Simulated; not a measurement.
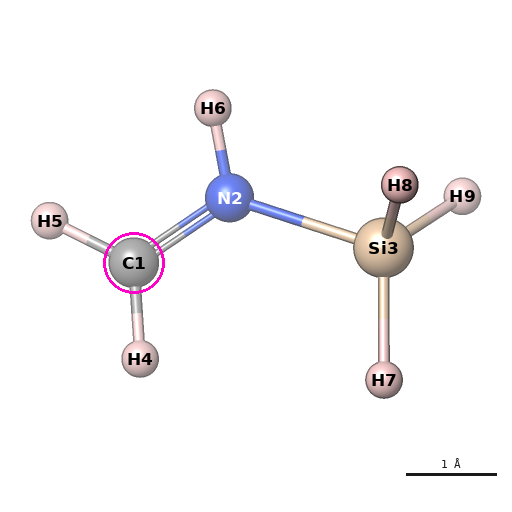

Source: calculation with the program.

Orthographic view. Atoms fade into the background with distance from the viewer. State: charge +1, singlet. Geometry: a frame of the PBE0-D4/def2-SVP trajectory.

Q: Which atoms are bonded to the circled atom?

A: The circled atom is C1; it is bonded to N2, H4, H5.

Q: What is the shortest path along bonds from the circled atom to H8?

A: C1–N2–Si3–H8, 3 bonds; through space the two are 3.71 Å apart.

Q: Which atom is nearest the viewer?

A: H8, 1.7 Å in front of the mean position.

Run time: the run behind this (9 atoms in its input) took 5.5 s of wall time on 2 threads of Intel Xeon at 2.5 GHz. The host was shared, and the program was a development build.
